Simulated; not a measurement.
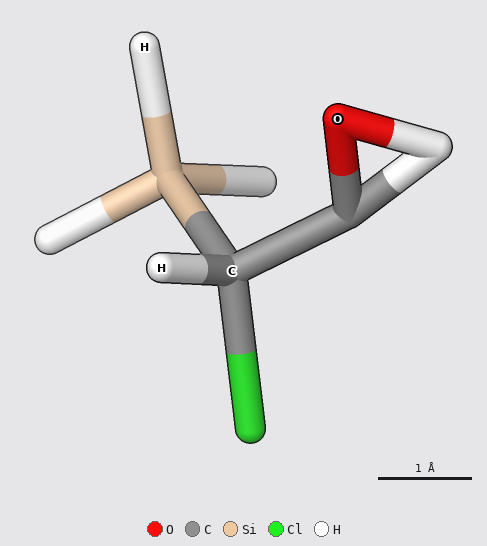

**Figure 1.** The starting structure (stick view, seen at a tilt). Bond lengths as drawn: C–C 1.48 Å, C–Cl 1.80 Å, C–H 1.12 to 1.27 Å, C–O 1.33 Å, C–Si 1.94 Å, H–O 1.18 Å and H–Si 1.50 Å.

# Molecular dynamics, with input and output: C₂H₅ClOSi (part 1 of 5)

C₂H₅ClOSi, computed with UKS PBE-D4/def2-SVP.

It belongs to a series of runs on one base structure; here: dynamics from the highest image of the converged band.

### Input file
```yaml
crystal:
  periodic: [false, false, false]
  atoms:
    - { symbol: O, position_ang: [-1.460435, 0.703231, 1.526765] }
    - { symbol: C, position_ang: [-1.105448, 0.916697, 0.267726] }
    - { symbol: C, position_ang: [0.332198, 0.722122, -0.038585] }
    - { symbol: Si, position_ang: [0.6321, -1.159224, -0.389052] }
    - { symbol: Cl, position_ang: [0.870012, 1.619459, -1.504839] }
    - { symbol: H, position_ang: [-2.291462, 0.957038, 0.729413] }
    - { symbol: H, position_ang: [0.962734, 1.017063, 0.832523] }
    - { symbol: H, position_ang: [-0.210514, -1.56847, -1.558005] }
    - { symbol: H, position_ang: [0.262724, -1.948159, 0.834737] }
    - { symbol: H, position_ang: [2.091292, -1.311059, -0.697681] }
magnetization:
  spin_polarized: true
basis:
  gaussian: { orbitals: def2-SVP }
hamiltonian:
  xc: pbe
  dispersion: d4
md:
  timestep: 0.5
  n_steps: 200
  ensemble: nve
  temperature: 100.0
  initial_velocities: maxwell_boltzmann
  seed: 2727
```

Machine: 2 threads of AMD EPYC (Zen 3), 16 GiB of memory available, shared host.

Launch command:
```bash
dft run input.yaml --threads 2 --pin off --max-ram 3072MiB --backend cpu --events-out ev --progress --plain --runs-dir out
```

### The program's output
```
Engine: dft, x86_64-unknown-linux-gnu
Functional definition: PBE
  parameter kappa = 0.804
  parameter beta = 0.06672455060314922
  exchange = pbe_x(kappa = kappa, mu = beta*pi^2/3)
  correlation = pbe_c(beta = beta)
1140 factors; their error is unknown
mean field evaluation 1: about -24569.7283 eV, gradient 3.3e1 eV
mean field evaluation 2: about -24556.0152 eV, gradient 6.4e1 eV
mean field evaluation 4: about -24574.7370 eV, gradient 8.0e0 eV
mean field evaluation 8: about -24575.0219 eV, gradient 1.7e-1 eV
mean field evaluation 16: about -24574.9482 eV, gradient 1.2e-4 eV
mean field -24574.94823782 eV, -903.1126902416 hartree, gradient 1.5e-5 eV, S^2 0.000000; 1 other end points of the search recorded, 0 dependent functions left out
the calculation of the forces begins
reference -24574.94827049 eV, -903.1126914422 hartree; 28, 28 occupied and 75, 75 virtual orbitals, 1140 factors
md step     0: t =     0.00 fs  T =   100.0 K  F+E_penalty+E_count = -24575.18463084 eV  E_kin = 0.103408 eV  conserved = -24575.08122284 eV  (44 SCF iters)
these checks for a lower state are left out or cut short: starts, cluster_reference, orbital_swaps, neighbouring_geometries, increment
1140 factors; their error is unknown
mean field -24574.94754131 eV, -903.1126646454 hartree, gradient 6.9e-6 eV, S^2 0.000000; 0 other end points of the search recorded, 0 dependent functions left out
the calculation of the forces begins
reference -24574.94757399 eV, -903.1126658465 hartree; 28, 28 occupied and 75, 75 virtual orbitals, 1140 factors
md step     1: t =     0.50 fs  T =    99.3 K  F+E_penalty+E_count = -24575.18395176 eV  E_kin = 0.102735 eV  conserved = -24575.08121661 eV  (30 SCF iters)
[... from here on the SCF iterations and repeated set-up lines of each step are left out, up to the last step ...]
md step     2: t =     1.00 fs  T =    97.5 K  F+E_penalty+E_count = -24575.18201883 eV  E_kin = 0.100819 eV  conserved = -24575.08119957 eV  (30 SCF iters)
md step     3: t =     1.50 fs  T =    94.7 K  F+E_penalty+E_count = -24575.17910874 eV  E_kin = 0.097935 eV  conserved = -24575.08117356 eV  (30 SCF iters)
md step     4: t =     2.00 fs  T =    91.4 K  F+E_penalty+E_count = -24575.17563500 eV  E_kin = 0.094492 eV  conserved = -24575.08114270 eV  (30 SCF iters)
md step     5: t =     2.50 fs  T =    88.0 K  F+E_penalty+E_count = -24575.17208901 eV  E_kin = 0.090978 eV  conserved = -24575.08111065 eV  (30 SCF iters)
md step     6: t =     3.00 fs  T =    85.0 K  F+E_penalty+E_count = -24575.16898273 eV  E_kin = 0.087902 eV  conserved = -24575.08108044 eV  (30 SCF iters)
md step     7: t =     3.50 fs  T =    82.9 K  F+E_penalty+E_count = -24575.16680018 eV  E_kin = 0.085746 eV  conserved = -24575.08105402 eV  (29 SCF iters)
md step     8: t =     4.00 fs  T =    82.1 K  F+E_penalty+E_count = -24575.16596662 eV  E_kin = 0.084935 eV  conserved = -24575.08103183 eV  (28 SCF iters)
md step     9: t =     4.50 fs  T =    83.0 K  F+E_penalty+E_count = -24575.16684159 eV  E_kin = 0.085829 eV  conserved = -24575.08101266 eV  (36 SCF iters)
md step    10: t =     5.00 fs  T =    85.8 K  F+E_penalty+E_count = -24575.16973844 eV  E_kin = 0.088745 eV  conserved = -24575.08099361 eV  (35 SCF iters)
md step    11: t =     5.50 fs  T =    90.9 K  F+E_penalty+E_count = -24575.17497081 eV  E_kin = 0.094000 eV  conserved = -24575.08097038 eV  (36 SCF iters)
md step    12: t =     6.00 fs  T =    98.6 K  F+E_penalty+E_count = -24575.18292312 eV  E_kin = 0.101986 eV  conserved = -24575.08093755 eV  (36 SCF iters)
md step    13: t =     6.50 fs  T =   109.5 K  F+E_penalty+E_count = -24575.19413954 eV  E_kin = 0.113250 eV  conserved = -24575.08088928 eV  (35 SCF iters)
md step    14: t =     7.00 fs  T =   124.4 K  F+E_penalty+E_count = -24575.20942130 eV  E_kin = 0.128601 eV  conserved = -24575.08082047 eV  (36 SCF iters)
md step    15: t =     7.50 fs  T =   144.3 K  F+E_penalty+E_count = -24575.22991450 eV  E_kin = 0.149186 eV  conserved = -24575.08072813 eV  (36 SCF iters)
md step    16: t =     8.00 fs  T =   170.7 K  F+E_penalty+E_count = -24575.25716325 eV  E_kin = 0.176547 eV  conserved = -24575.08061636 eV  (36 SCF iters)
md step    17: t =     8.50 fs  T =   205.6 K  F+E_penalty+E_count = -24575.29307714 eV  E_kin = 0.212579 eV  conserved = -24575.08049797 eV  (36 SCF iters)
md step    18: t =     9.00 fs  T =   250.8 K  F+E_penalty+E_count = -24575.33976159 eV  E_kin = 0.259363 eV  conserved = -24575.08039839 eV  (35 SCF iters)
md step    19: t =     9.50 fs  T =   308.3 K  F+E_penalty+E_count = -24575.39915254 eV  E_kin = 0.318793 eV  conserved = -24575.08036000 eV  (35 SCF iters)
md step    20: t =    10.00 fs  T =   379.1 K  F+E_penalty+E_count = -24575.47241729 eV  E_kin = 0.391977 eV  conserved = -24575.08044042 eV  (35 SCF iters)
md step    21: t =    10.50 fs  T =   462.7 K  F+E_penalty+E_count = -24575.55915695 eV  E_kin = 0.478489 eV  conserved = -24575.08066789 eV  (34 SCF iters, 3 dispersion substeps)
md step    22: t =    11.00 fs  T =   556.8 K  F+E_penalty+E_count = -24575.65679142 eV  E_kin = 0.575773 eV  conserved = -24575.08101830 eV  (34 SCF iters, 3 dispersion substeps)
md step    23: t =    11.50 fs  T =   657.3 K  F+E_penalty+E_count = -24575.76107739 eV  E_kin = 0.679673 eV  conserved = -24575.08140470 eV  (34 SCF iters, 3 dispersion substeps)
md step    24: t =    12.00 fs  T =   759.7 K  F+E_penalty+E_count = -24575.86730849 eV  E_kin = 0.785552 eV  conserved = -24575.08175607 eV  (34 SCF iters, 3 dispersion substeps)
md step    25: t =    12.50 fs  T =   859.5 K  F+E_penalty+E_count = -24575.97090780 eV  E_kin = 0.888787 eV  conserved = -24575.08212042 eV  (34 SCF iters, 3 dispersion substeps)
md step    26: t =    13.00 fs  T =   951.6 K  F+E_penalty+E_count = -24576.06664029 eV  E_kin = 0.983989 eV  conserved = -24575.08265085 eV  (47 SCF iters, 3 dispersion substeps)
md step    27: t =    13.50 fs  T =  1028.4 K  F+E_penalty+E_count = -24576.14684909 eV  E_kin = 1.063453 eV  conserved = -24575.08339579 eV  (35 SCF iters, 3 dispersion substeps)
md step    28: t =    14.00 fs  T =  1080.3 K  F+E_penalty+E_count = -24576.20129030 eV  E_kin = 1.117151 eV  conserved = -24575.08413910 eV  (35 SCF iters, 3 dispersion substeps)
md step    29: t =    14.50 fs  T =  1098.4 K  F+E_penalty+E_count = -24576.22035765 eV  E_kin = 1.135814 eV  conserved = -24575.08454317 eV  (35 SCF iters, 3 dispersion substeps)
md step    30: t =    15.00 fs  T =  1078.5 K  F+E_penalty+E_count = -24576.19967650 eV  E_kin = 1.115242 eV  conserved = -24575.08443412 eV  (35 SCF iters, 3 dispersion substeps)
md step    31: t =    15.50 fs  T =  1023.6 K  F+E_penalty+E_count = -24576.14237177 eV  E_kin = 1.058477 eV  conserved = -24575.08389509 eV  (35 SCF iters, 3 dispersion substeps)
md step    32: t =    16.00 fs  T =   942.5 K  F+E_penalty+E_count = -24576.05779791 eV  E_kin = 0.974660 eV  conserved = -24575.08313803 eV  (35 SCF iters, 3 dispersion substeps)
md step    33: t =    16.50 fs  T =   847.2 K  F+E_penalty+E_count = -24575.95839925 eV  E_kin = 0.876037 eV  conserved = -24575.08236251 eV  (36 SCF iters, 3 dispersion substeps)
md step    34: t =    17.00 fs  T =   749.5 K  F+E_penalty+E_count = -24575.85673174 eV  E_kin = 0.775043 eV  conserved = -24575.08168878 eV  (37 SCF iters, 3 dispersion substeps)
md step    35: t =    17.50 fs  T =   659.9 K  F+E_penalty+E_count = -24575.76358991 eV  E_kin = 0.682417 eV  conserved = -24575.08117271 eV  (38 SCF iters, 3 dispersion substeps)
md step    36: t =    18.00 fs  T =   586.3 K  F+E_penalty+E_count = -24575.68710770 eV  E_kin = 0.606269 eV  conserved = -24575.08083853 eV  (38 SCF iters, 3 dispersion substeps)
md step    37: t =    18.50 fs  T =   533.4 K  F+E_penalty+E_count = -24575.63232921 eV  E_kin = 0.551615 eV  conserved = -24575.08071447 eV  (38 SCF iters, 3 dispersion substeps)
md step    38: t =    19.00 fs  T =   502.8 K  F+E_penalty+E_count = -24575.60074549 eV  E_kin = 0.519893 eV  conserved = -24575.08085279 eV  (37 SCF iters, 3 dispersion substeps)
md step    39: t =    19.50 fs  T =   491.5 K  F+E_penalty+E_count = -24575.58952606 eV  E_kin = 0.508202 eV  conserved = -24575.08132450 eV  (38 SCF iters, 3 dispersion substeps)
md step    40: t =    20.00 fs  T =   491.7 K  F+E_penalty+E_count = -24575.59059509 eV  E_kin = 0.508428 eV  conserved = -24575.08216697 eV  (40 SCF iters, 3 dispersion substeps)
md step    41: t =    20.50 fs  T =   490.5 K  F+E_penalty+E_count = -24575.59042811 eV  E_kin = 0.507166 eV  conserved = -24575.08326227 eV  (49 SCF iters, 3 dispersion substeps)
md step    42: t =    21.00 fs  T =   472.2 K  F+E_penalty+E_count = -24575.57241648 eV  E_kin = 0.488241 eV  conserved = -24575.08417502 eV  (50 SCF iters, 3 dispersion substeps)
md step    43: t =    21.50 fs  T =   425.4 K  F+E_penalty+E_count = -24575.52399871 eV  E_kin = 0.439865 eV  conserved = -24575.08413380 eV  (49 SCF iters, 3 dispersion substeps)
md step    44: t =    22.00 fs  T =   353.5 K  F+E_penalty+E_count = -24575.44810732 eV  E_kin = 0.365558 eV  conserved = -24575.08254978 eV  (54 SCF iters, 3 dispersion substeps)
md step    45: t =    22.50 fs  T =   280.9 K  F+E_penalty+E_count = -24575.37056131 eV  E_kin = 0.290485 eV  conserved = -24575.08007635 eV  (53 SCF iters, 3 dispersion substeps)
md step    46: t =    23.00 fs  T =   241.9 K  F+E_penalty+E_count = -24575.32886735 eV  E_kin = 0.250115 eV  conserved = -24575.07875192 eV  (51 SCF iters, 3 dispersion substeps)
md step    47: t =    23.50 fs  T =   254.1 K  F+E_penalty+E_count = -24575.34261562 eV  E_kin = 0.262744 eV  conserved = -24575.07987205 eV  (39 SCF iters, 3 dispersion substeps)
md step    48: t =    24.00 fs  T =   302.8 K  F+E_penalty+E_count = -24575.39532377 eV  E_kin = 0.313076 eV  conserved = -24575.08224814 eV  (38 SCF iters, 3 dispersion substeps)
md step    49: t =    24.50 fs  T =   354.9 K  F+E_penalty+E_count = -24575.45076410 eV  E_kin = 0.366949 eV  conserved = -24575.08381508 eV  (37 SCF iters, 3 dispersion substeps)
md step    50: t =    25.00 fs  T =   385.8 K  F+E_penalty+E_count = -24575.48279728 eV  E_kin = 0.398953 eV  conserved = -24575.08384421 eV  (48 SCF iters, 3 dispersion substeps)
md step    51: t =    25.50 fs  T =   391.6 K  F+E_penalty+E_count = -24575.48782309 eV  E_kin = 0.404924 eV  conserved = -24575.08289873 eV  (37 SCF iters, 3 dispersion substeps)
md step    52: t =    26.00 fs  T =   383.2 K  F+E_penalty+E_count = -24575.47801930 eV  E_kin = 0.396248 eV  conserved = -24575.08177081 eV  (37 SCF iters, 3 dispersion substeps)
md step    53: t =    26.50 fs  T =   376.0 K  F+E_penalty+E_count = -24575.46973239 eV  E_kin = 0.388808 eV  conserved = -24575.08092432 eV  (37 SCF iters, 3 dispersion substeps)
md step    54: t =    27.00 fs  T =   382.4 K  F+E_penalty+E_count = -24575.47596206 eV  E_kin = 0.395474 eV  conserved = -24575.08048778 eV  (36 SCF iters, 3 dispersion substeps)
md step    55: t =    27.50 fs  T =   409.4 K  F+E_penalty+E_count = -24575.50379758 eV  E_kin = 0.423378 eV  conserved = -24575.08041918 eV  (35 SCF iters, 3 dispersion substeps)
md step    56: t =    28.00 fs  T =   458.4 K  F+E_penalty+E_count = -24575.55464026 eV  E_kin = 0.474004 eV  conserved = -24575.08063657 eV  (37 SCF iters, 3 dispersion substeps)
md step    57: t =    28.50 fs  T =   526.3 K  F+E_penalty+E_count = -24575.62526152 eV  E_kin = 0.544187 eV  conserved = -24575.08107493 eV  (36 SCF iters, 3 dispersion substeps)
md step    58: t =    29.00 fs  T =   606.4 K  F+E_penalty+E_count = -24575.70878108 eV  E_kin = 0.627098 eV  conserved = -24575.08168265 eV  (36 SCF iters, 3 dispersion substeps)
md step    59: t =    29.50 fs  T =   689.7 K  F+E_penalty+E_count = -24575.79554628 eV  E_kin = 0.713161 eV  conserved = -24575.08238536 eV  (36 SCF iters, 3 dispersion substeps)
md step    60: t =    30.00 fs  T =   765.3 K  F+E_penalty+E_count = -24575.87440395 eV  E_kin = 0.791363 eV  conserved = -24575.08304130 eV  (35 SCF iters, 3 dispersion substeps)
md step    61: t =    30.50 fs  T =   823.4 K  F+E_penalty+E_count = -24575.93492452 eV  E_kin = 0.851481 eV  conserved = -24575.08344355 eV  (35 SCF iters, 3 dispersion substeps)
md step    62: t =    31.00 fs  T =   857.8 K  F+E_penalty+E_count = -24575.97048400 eV  E_kin = 0.887066 eV  conserved = -24575.08341776 eV  (34 SCF iters, 3 dispersion substeps)
md step    63: t =    31.50 fs  T =   868.2 K  F+E_penalty+E_count = -24575.98074549 eV  E_kin = 0.897744 eV  conserved = -24575.08300191 eV  (34 SCF iters, 3 dispersion substeps)
md step    64: t =    32.00 fs  T =   859.3 K  F+E_penalty+E_count = -24575.97106487 eV  E_kin = 0.888535 eV  conserved = -24575.08252996 eV  (33 SCF iters, 3 dispersion substeps)
md step    65: t =    32.50 fs  T =   837.0 K  F+E_penalty+E_count = -24575.94791774 eV  E_kin = 0.865537 eV  conserved = -24575.08238060 eV  (34 SCF iters, 3 dispersion substeps)
md step    66: t =    33.00 fs  T =   803.8 K  F+E_penalty+E_count = -24575.91377555 eV  E_kin = 0.831190 eV  conserved = -24575.08258573 eV  (35 SCF iters, 3 dispersion substeps)
md step    67: t =    33.50 fs  T =   757.9 K  F+E_penalty+E_count = -24575.86656849 eV  E_kin = 0.783769 eV  conserved = -24575.08279993 eV  (34 SCF iters, 3 dispersion substeps)
md step    68: t =    34.00 fs  T =   697.7 K  F+E_penalty+E_count = -24575.80417621 eV  E_kin = 0.721494 eV  conserved = -24575.08268202 eV  (35 SCF iters, 3 dispersion substeps)
md step    69: t =    34.50 fs  T =   625.5 K  F+E_penalty+E_count = -24575.72902551 eV  E_kin = 0.646839 eV  conserved = -24575.08218695 eV  (34 SCF iters, 3 dispersion substeps)
md step    70: t =    35.00 fs  T =   548.6 K  F+E_penalty+E_count = -24575.64879833 eV  E_kin = 0.567287 eV  conserved = -24575.08151140 eV  (34 SCF iters, 3 dispersion substeps)
md step    71: t =    35.50 fs  T =   476.6 K  F+E_penalty+E_count = -24575.57374906 eV  E_kin = 0.492858 eV  conserved = -24575.08089077 eV  (35 SCF iters, 3 dispersion substeps)
md step    72: t =    36.00 fs  T =   418.6 K  F+E_penalty+E_count = -24575.51332516 eV  E_kin = 0.432852 eV  conserved = -24575.08047297 eV  (35 SCF iters, 3 dispersion substeps)
md step    73: t =    36.50 fs  T =   380.7 K  F+E_penalty+E_count = -24575.47393688 eV  E_kin = 0.393633 eV  conserved = -24575.08030356 eV  (35 SCF iters, 3 dispersion substeps)
md step    74: t =    37.00 fs  T =   365.4 K  F+E_penalty+E_count = -24575.45819342 eV  E_kin = 0.377830 eV  conserved = -24575.08036364 eV  (36 SCF iters, 3 dispersion substeps)
md step    75: t =    37.50 fs  T =   371.8 K  F+E_penalty+E_count = -24575.46511988 eV  E_kin = 0.384509 eV  conserved = -24575.08061078 eV  (36 SCF iters, 3 dispersion substeps)
md step    76: t =    38.00 fs  T =   396.3 K  F+E_penalty+E_count = -24575.49079358 eV  E_kin = 0.409795 eV  conserved = -24575.08099847 eV  (36 SCF iters, 3 dispersion substeps)
md step    77: t =    38.50 fs  T =   432.9 K  F+E_penalty+E_count = -24575.52911582 eV  E_kin = 0.447640 eV  conserved = -24575.08147601 eV  (36 SCF iters, 3 dispersion substeps)
md step    78: t =    39.00 fs  T =   474.6 K  F+E_penalty+E_count = -24575.57275165 eV  E_kin = 0.490790 eV  conserved = -24575.08196191 eV  (46 SCF iters, 3 dispersion substeps)
md step    79: t =    39.50 fs  T =   514.7 K  F+E_penalty+E_count = -24575.61454840 eV  E_kin = 0.532225 eV  conserved = -24575.08232357 eV  (36 SCF iters, 3 dispersion substeps)
md step    80: t =    40.00 fs  T =   548.6 K  F+E_penalty+E_count = -24575.64969293 eV  E_kin = 0.567306 eV  conserved = -24575.08238680 eV  (36 SCF iters, 3 dispersion substeps)
md step    81: t =    40.50 fs  T =   576.6 K  F+E_penalty+E_count = -24575.67826268 eV  E_kin = 0.596217 eV  conserved = -24575.08204611 eV  (36 SCF iters, 3 dispersion substeps)
md step    82: t =    41.00 fs  T =   604.3 K  F+E_penalty+E_count = -24575.70640581 eV  E_kin = 0.624943 eV  conserved = -24575.08146321 eV  (36 SCF iters, 3 dispersion substeps)
md step    83: t =    41.50 fs  T =   640.4 K  F+E_penalty+E_count = -24575.74340639 eV  E_kin = 0.662272 eV  conserved = -24575.08113477 eV  (36 SCF iters, 3 dispersion substeps)
md step    84: t =    42.00 fs  T =   689.1 K  F+E_penalty+E_count = -24575.79416774 eV  E_kin = 0.712618 eV  conserved = -24575.08154941 eV  (36 SCF iters, 3 dispersion substeps)
md step    85: t =    42.50 fs  T =   744.3 K  F+E_penalty+E_count = -24575.85235268 eV  E_kin = 0.769701 eV  conserved = -24575.08265144 eV  (35 SCF iters, 3 dispersion substeps)
md step    86: t =    43.00 fs  T =   790.7 K  F+E_penalty+E_count = -24575.90148468 eV  E_kin = 0.817670 eV  conserved = -24575.08381499 eV  (35 SCF iters, 3 dispersion substeps)
md step    87: t =    43.50 fs  T =   812.0 K  F+E_penalty+E_count = -24575.92412304 eV  E_kin = 0.839709 eV  conserved = -24575.08441437 eV  (35 SCF iters, 3 dispersion substeps)
md step    88: t =    44.00 fs  T =   799.6 K  F+E_penalty+E_count = -24575.91115075 eV  E_kin = 0.826878 eV  conserved = -24575.08427312 eV  (35 SCF iters, 3 dispersion substeps)
md step    89: t =    44.50 fs  T =   755.3 K  F+E_penalty+E_count = -24575.86468352 eV  E_kin = 0.781076 eV  conserved = -24575.08360716 eV  (35 SCF iters, 3 dispersion substeps)
md step    90: t =    45.00 fs  T =   688.9 K  F+E_penalty+E_count = -24575.79508717 eV  E_kin = 0.712346 eV  conserved = -24575.08274130 eV  (35 SCF iters, 3 dispersion substeps)
md step    91: t =    45.50 fs  T =   613.3 K  F+E_penalty+E_count = -24575.71608254 eV  E_kin = 0.634161 eV  conserved = -24575.08192170 eV  (35 SCF iters, 3 dispersion substeps)
md step    92: t =    46.00 fs  T =   541.1 K  F+E_penalty+E_count = -24575.64081122 eV  E_kin = 0.559527 eV  conserved = -24575.08128376 eV  (36 SCF iters, 3 dispersion substeps)
md step    93: t =    46.50 fs  T =   482.2 K  F+E_penalty+E_count = -24575.57955487 eV  E_kin = 0.498669 eV  conserved = -24575.08088596 eV  (35 SCF iters, 3 dispersion substeps)
md step    94: t =    47.00 fs  T =   442.8 K  F+E_penalty+E_count = -24575.53867313 eV  E_kin = 0.457920 eV  conserved = -24575.08075301 eV  (35 SCF iters, 3 dispersion substeps)
md step    95: t =    47.50 fs  T =   424.8 K  F+E_penalty+E_count = -24575.52016317 eV  E_kin = 0.439271 eV  conserved = -24575.08089210 eV  (35 SCF iters, 3 dispersion substeps)
md step    96: t =    48.00 fs  T =   425.8 K  F+E_penalty+E_count = -24575.52156609 eV  E_kin = 0.440278 eV  conserved = -24575.08128762 eV  (36 SCF iters, 3 dispersion substeps)
md step    97: t =    48.50 fs  T =   439.5 K  F+E_penalty+E_count = -24575.53633121 eV  E_kin = 0.454464 eV  conserved = -24575.08186754 eV  (36 SCF iters, 3 dispersion substeps)
md step    98: t =    49.00 fs  T =   457.1 K  F+E_penalty+E_count = -24575.55513062 eV  E_kin = 0.472671 eV  conserved = -24575.08245952 eV  (39 SCF iters, 3 dispersion substeps)
md step    99: t =    49.50 fs  T =   469.9 K  F+E_penalty+E_count = -24575.56872610 eV  E_kin = 0.485948 eV  conserved = -24575.08277854 eV  (39 SCF iters, 3 dispersion substeps)
md step   100: t =    50.00 fs  T =   473.7 K  F+E_penalty+E_count = -24575.57237910 eV  E_kin = 0.489838 eV  conserved = -24575.08254140 eV  (39 SCF iters, 3 dispersion substeps)
md step   101: t =    50.50 fs  T =   472.1 K  F+E_penalty+E_count = -24575.56991506 eV  E_kin = 0.488175 eV  conserved = -24575.08174053 eV  (39 SCF iters, 3 dispersion substeps)
md step   102: t =    51.00 fs  T =   476.3 K  F+E_penalty+E_count = -24575.57340964 eV  E_kin = 0.492544 eV  conserved = -24575.08086555 eV  (38 SCF iters, 3 dispersion substeps)
md step   103: t =    51.50 fs  T =   498.1 K  F+E_penalty+E_count = -24575.59570188 eV  E_kin = 0.515068 eV  conserved = -24575.08063373 eV  (37 SCF iters, 3 dispersion substeps)
md step   104: t =    52.00 fs  T =   540.3 K  F+E_penalty+E_count = -24575.63995702 eV  E_kin = 0.558665 eV  conserved = -24575.08129158 eV  (49 SCF iters, 3 dispersion substeps)
```

Time and hardware: the PBE-D4/def2-SVP dynamics run behind this (10 atoms in its input) needed 7.6 min of wall time on 2 threads of AMD EPYC 7R43 (Zen 3). The machine was shared, so the time is rough. The program was a development build.
